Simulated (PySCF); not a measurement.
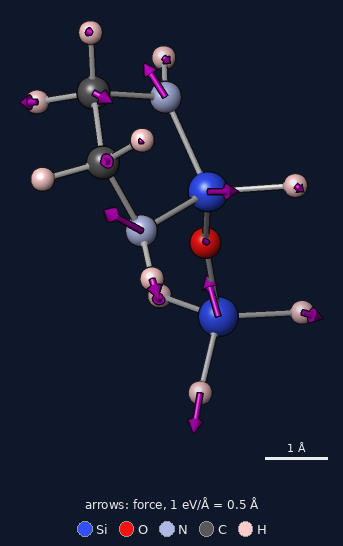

Starting geometry of C$_{2}$H$_{10}$N$_{2}$OSi$_{2}$ with the computed forces as purple arrows. The picture is a ball-and-stick view, seen from a free direction.

The start comes from GFN2-xTB. Its atoms were then displaced at random by about 0.01 Å.

Level of theory: PySCF 2.14.0, density-fitted response routines, PBE0-D3(BJ)/def2-SVP geometry optimisation, gas phase. 

Question: Is this structure relaxed? If not, where do the atoms go?

Answer: It isn't relaxed: the largest force vector, on an N atom, is 2.01 eV/Å. The final displacements have little in common with the starting forces (cosine between the two patterns −0.20). The energy falls by 0.367 eV in 24 geometry steps. The largest move after the best rigid fit is that of an H atom, 2.62 Å. By element the largest moves are H 2.62 Å, O 0.79 Å, Si 0.68 Å, N 0.58 Å, C 0.47 Å. Among the contacts that change: H–Si 1.425 → 1.496 Å, N–Si 1.687 → 1.733 Å, O–Si 1.626 → 1.667 Å, H–Si 1.454 → 1.493 Å. Bond angles that change, for instance: Si–O–Si 160.8° → 129.2°, N–Si–H 109.7° → 114.3°, C–N–H 111.5° → 116.1°. Among other motions, torsion angles change about O–Si by about 100°.

Cost: the PBE0-D3(BJ)/def2-SVP geometry optimisation behind this (17 atoms in its input) needed 8 min on one thread of Arm Neoverse N1, with a peak memory of 0.65 GiB. The host was shared with other jobs, which can slow a run.
